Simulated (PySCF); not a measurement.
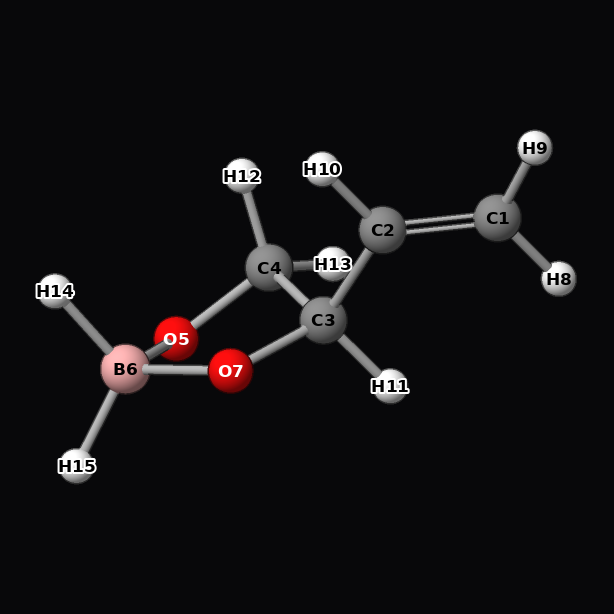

The questions are on isotropic NMR shieldings of the C atoms. State: charge −1, singlet. Computed geometry: PBE0-D3(BJ)/def2-SVP optimisation. No frequency run is at hand to confirm it as a minimum. Properties computed with GIAO PBE0/pcSseg-1 NMR shielding, non-relativistic, IEF-PCM dimethylsulfoxide (PySCF 2.14.0).

List the isotropic NMR shieldings of the C atoms.

| atom | σ (ppm) |
| --- | --- |
| C1 | 65.7 |
| C2 | 27.5 |
| C3 | 104.7 |
| C4 | 110.8 |

The PBE0/pcSseg-1 NMR shielding run behind this (15 atoms in its input) needed 52 s of wall time on one thread (processor not recorded).
